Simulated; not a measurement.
```yaml
crystal:
  periodic: [false, false, false]
  atoms:
    - {symbol: C, position_ang: [-0.385043, 0.383184, -0.294041]}
    - {symbol: S, position_ang: [0.014946, -1.361207, 0.012366]}
    - {symbol: Ag, position_ang: [1.766140, -1.294283, 1.271654]}
    - {symbol: H, position_ang: [-1.272950, 0.386090, -0.930262]}
    - {symbol: H, position_ang: [0.354505, 0.861239, -0.782489]}
    - {symbol: H, position_ang: [-0.622593, 0.916969, 0.625555]}
basis:
  gaussian: {orbitals: def2-TZVPP}
hamiltonian: {xc: pbe0, dispersion: d4}
```

Geometry: moved along internal coordinates away from the minimum.

Work out the structure from the coordinates.

The molecule is CH₃AgS. Its SMILES string is `C[S][Ag]`. Coordination: 1 C tetrahedral; 1 S bent.

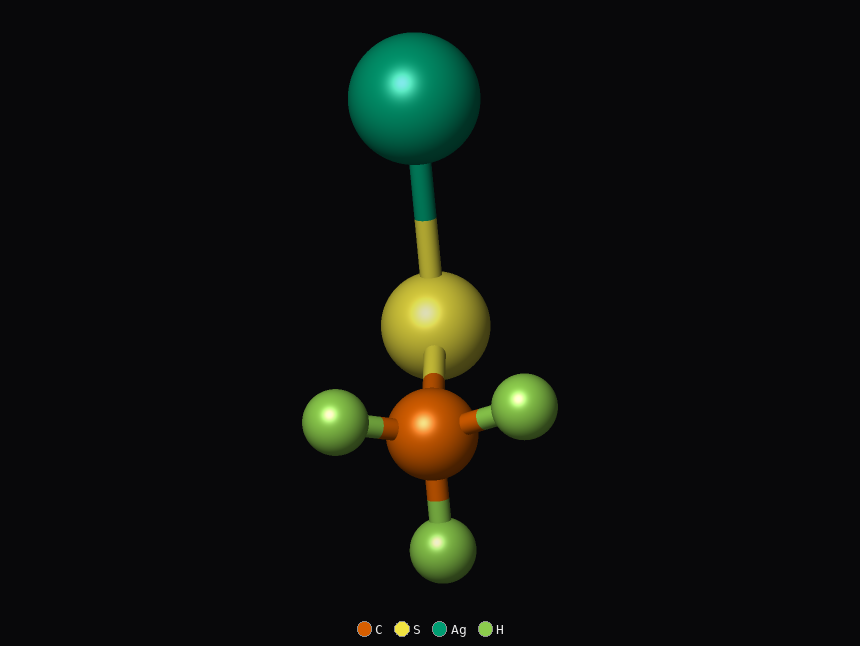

Figure made from data computed with an electronic-structure code.

Cost: the PBE0-D4/def2-TZVPP run behind this (6 atoms in its input) took 1.6 s of wall time on 4 threads (processor not recorded). The program was a development build.
